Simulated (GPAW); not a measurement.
Two runs on GaAs (honeycomb monolayer).

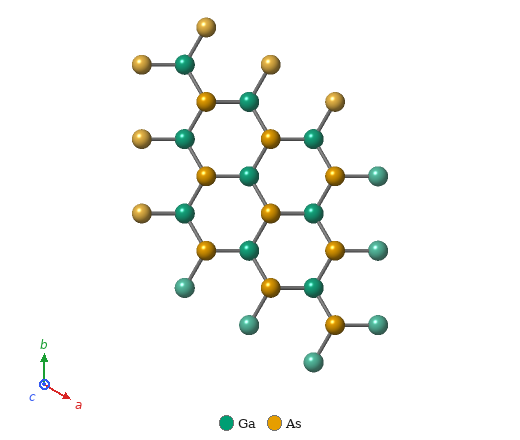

The structure (gallium teal, arsenic orange). 3×3×1 cells are drawn. Some periodic images of atoms are drawn too.

The cell holds 2 atoms: 1 Ga and 1 As. Cell: a = 3.972 Å, b = 3.972 Å, c = 11.400 Å, α = 90.0°, β = 90.0°, γ = 120.0°. Vacuum lies along c.

```
Ga As
1.0
     3.97224    0.00000    0.00000
    -1.98612    3.44006    0.00000
     0.00000    0.00000   11.40000
Ga As
1 1
Direct
  0.33333 0.66667 0.47502
  0.66667 0.33333 0.52498
```

The structure was relaxed with LDA. The runs that relaxed it are not among those shown.

The first (GPAW, one-shot HSE06 on LDA, PAW, 9×9×1 mesh, static) moved the gap on the mesh from 1.27 eV to 2.14 eV.

What gap does the second give (GPAW, G0W0 on LDA, extrapolated in the cutoff, PAW, 9×9×1 mesh, screening to 100 eV, full frequency, Hilbert transform)?

2.92 eV, that is +0.78 eV from the first. The hybrid holds a fixed share of exchange, while G0W0 computes the screening of this system.

These stock PAW sets were not made for GW; the filled d or f shell of As and Ga lies in the frozen core, which bears on start and correction.

In the G0W0, extrapolated in the cutoff run levels were corrected at 2 k points alone, so a gap called «on the mesh» is the least over those, and an edge elsewhere would be missed.

Wall times in the study that this comes from, which may hold more runs than are used here (GPAW, GaAs, 2 atoms, k-mesh 9×9×1, cutoff 450 eV), all on 4 MPI ranks of Arm Neoverse V1, shared host:

| run | level | bands | screening cutoff | frequencies | wall time |
| --- | --- | --- | --- | --- | --- |
| SCF | LDA | – | – | – | 4.3 s |
| states at fixed density | LDA | 363 | – | – | 1.8 min |
| hybrid levels | HSE06 on LDA | – | – | – | 3.4 s |
| G0W0 | LDA | – | 100 eV | full frequency | 12 min |

Each time is that of one step. Some steps read the files of earlier runs, which need not all be listed here.

[Paths, hosts, dates, memory and timing lines, banners, echoed tables and standing remarks are left out of the program output.]

[Logs are printed without paths, hosts, clocks, repeated set-up lines and the standing remarks that a program may print on its own settings, such as how far it seeks lower states.]

[Runs of the session that timed out or met a known fault of the program may be left out.]

[Hosts, paths, dates, database ids (printed as entryN), source tags and the programs' standing remarks are cut or masked in the printed files.]
